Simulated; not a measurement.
# Atoms in Al₇GaAs₈

Al₇GaAs₈, cubic, space group F4̄3m (No. 216), a = 11.351 Å. This is the relaxed structure, by r²SCAN.

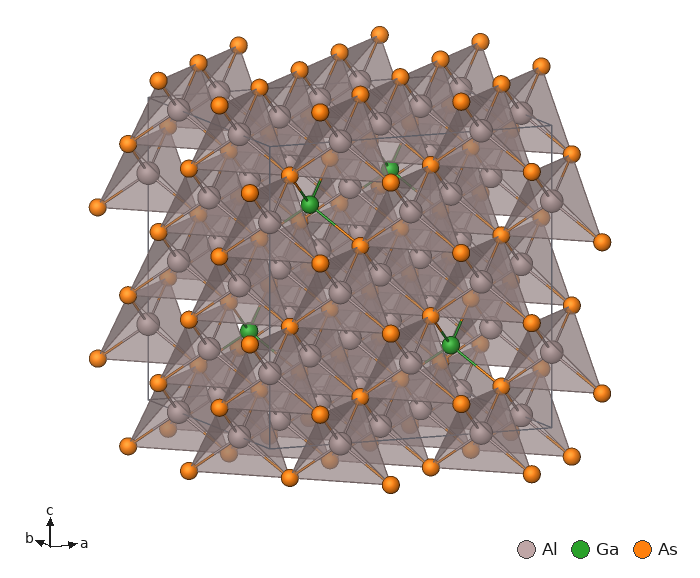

The Al atoms sit inside the shaded polyhedra. The frame is the conventional cell. Atoms beyond the cell are drawn where they complete the neighbours of those inside.

Around each Al lie four As, at the corners of a regular tetrahedron, 2.46 Å away. Each Ga has four As neighbours, 2.46 Å away, at the corners of a regular tetrahedron. The AlAs₄ tetrahedra share corners with one another. No two GaAs₄ tetrahedra have an atom in common. Taken together, the bonds run through the whole crystal in three dimensions.

The conventional cell holds 4 formula units in 1462.6 Å³, which makes a density of 3.90 g/cm³. The structure was constructed for the calculation and doesn't come from an experiment.

Measured cost: 88 s on 4 threads of Intel Xeon at 2.50GHz (Skylake/Cascade Lake), shared host (cell relaxation, r2SCAN, Al7GaAs8, 16 atoms, k-mesh 4×4×4, cutoff 500 eV).
